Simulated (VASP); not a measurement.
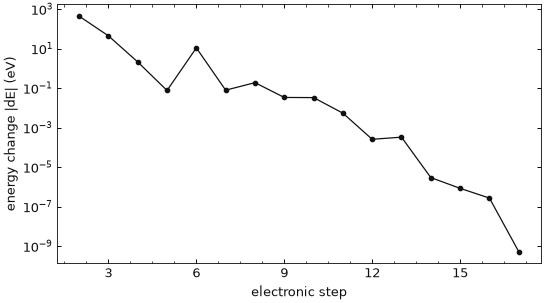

The plot shows the electronic steps of a calculation: energy change |dE|.

BaTiO3 (5 atoms in the cell), run with VASP.

INCAR
```
ENCUT = 520.000000
EDIFF = 1.00e-07
GGA = PE
PREC = Accurate
IBRION = -1
ISIF = 2
NBANDS = 28
NELM = 120
NSW = 0
LASPH = .TRUE.
LCHARG = .FALSE.
LWAVE = .FALSE.
LREAL = .FALSE.
ISMEAR = -4
SIGMA = 0.05
```

KPOINTS
```
KPOINTS created by Atomic Simulation Environment
0
Gamma
6 6 6
0 0 0
```

POSCAR
```
Ba Ti O
 1.0000000000000000
     4.0340374855999999    0.0000000000000000    0.0000000000000000
     0.0000000000000000    4.0340374855999999    0.0000000000000000
     0.0000000000000000    0.0000000000000000    4.0340374855999999
 Ba  Ti  O
   1   1   3
Cartesian
  0.0000000000000000  0.0000000000000000  0.0000000000000000
  2.0170187427999999  2.0170187427999999  2.0170187427999999
  2.0170187427999999  2.0170187427999999  0.0000000000000000
  2.0170187427999999  0.0000000000000000  2.0170187427999999
  0.0000000000000000  2.0170187427999999  2.0170187427999999
```

**Was self-consistency reached?**

The run converged; it took 17 steps. The energy change falls unevenly and jumps up by a factor of two or more twice on the way down, most sharply at step 6 (by a factor of about 100). The jump at step 6 comes where the charge density, held fixed for the first 5 steps, starts to be updated.

**Read the energy change at the first and at the last step drawn.**

It starts near 400 and ends near 5 × 10⁻¹⁰ eV.

Timing: the VASP run behind this (5 atoms in its input) took 31 s (wall time) on one MPI rank of Intel Xeon Platinum 8488C. Launch command: `mpirun -np 1 vasp_std`. The host was shared with other jobs.
